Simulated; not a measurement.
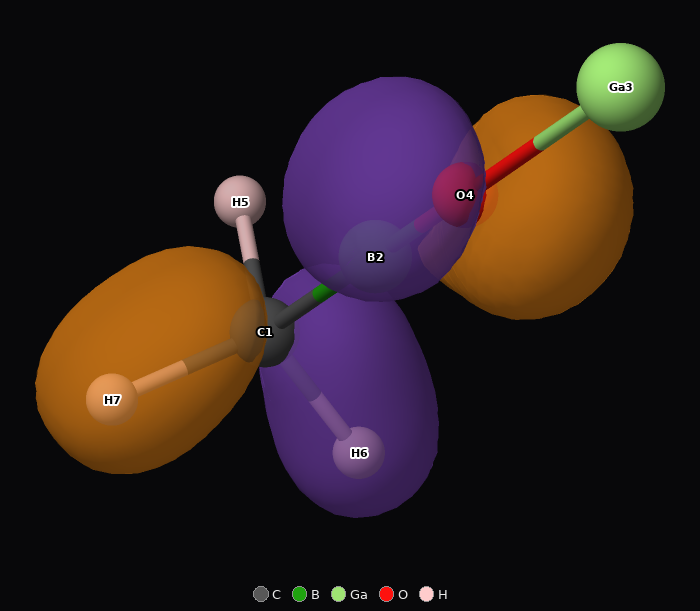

The picture shows: CH$_{3}$BGaO (charge +1). The HOMO−1 at ±0.2 Å⁻³ᐟ² (orange and purple are the two phases), seen at an oblique angle.

Geometry: B3LYP-D3(BJ)/def2-SVP.

The calculation used isolated molecule in a Gaussian basis; Kohn-Sham density functional theory, functional PBE0.

```json
{"atom": "C", "x (Å)": "-0.5933", "y (Å)": "2.7259", "z (Å)": "-1.5402"}
{"atom": "B", "x (Å)": "0.0372", "y (Å)": "1.7974", "z (Å)": "-0.5290"}
{"atom": "Ga", "x (Å)": "1.4325", "y (Å)": "-0.2681", "z (Å)": "1.7223"}
{"atom": "O", "x (Å)": "0.5503", "y (Å)": "1.0414", "z (Å)": "0.2939"}
{"atom": "H", "x (Å)": "-1.5882", "y (Å)": "3.0504", "z (Å)": "-1.1921"}
{"atom": "H", "x (Å)": "0.0388", "y (Å)": "3.6181", "z (Å)": "-1.6851"}
{"atom": "H", "x (Å)": "-0.7080", "y (Å)": "2.2128", "z (Å)": "-2.5097"}
```

Question: What is the character of this orbital?

Answer: By Hirshfeld shares it lies mainly on O4 (about 50 %), C1 (about 20 %) and B2 (about 10 %). Its energy is −15.69 eV.

The run behind this (7 atoms in its input) took 3.9 s of wall time on 2 threads of Arm Neoverse V2. Command: `dft run input.yaml --threads 2 --pin off --max-ram 4350MiB --events-out events.jsonl --progress --plain --runs-dir runs`. The host was shared, and the program was a development build.
